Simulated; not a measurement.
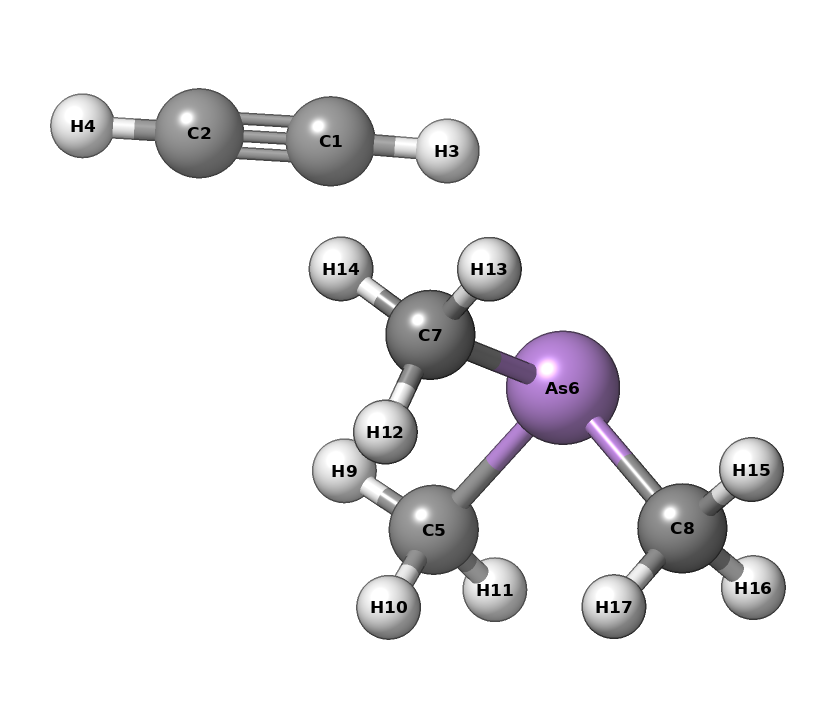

Atoms carry their numbers in the input. The geometry was computed by an optimisation with PBE-D4/def2-SVP. No frequency run is at hand to confirm it as a minimum.

List the bonds and their lengths.

```csv
bond,length (Å),order
C1–C2,1.221,triple
C1–H3,1.085,single
C2–H4,1.082,single
C5–As6,1.984,single
C5–H9,1.108,single
C5–H10,1.109,single
C5–H11,1.108,single
As6–C7,1.984,single
As6–C8,1.985,single
C7–H12,1.109,single
C7–H13,1.108,single
C7–H14,1.108,single
C8–H15,1.108,single
C8–H16,1.108,single
C8–H17,1.109,single
```

Timing: the run behind this (17 atoms in its input) took 31 s of wall time on 2 threads (processor not recorded). The program was a development build.
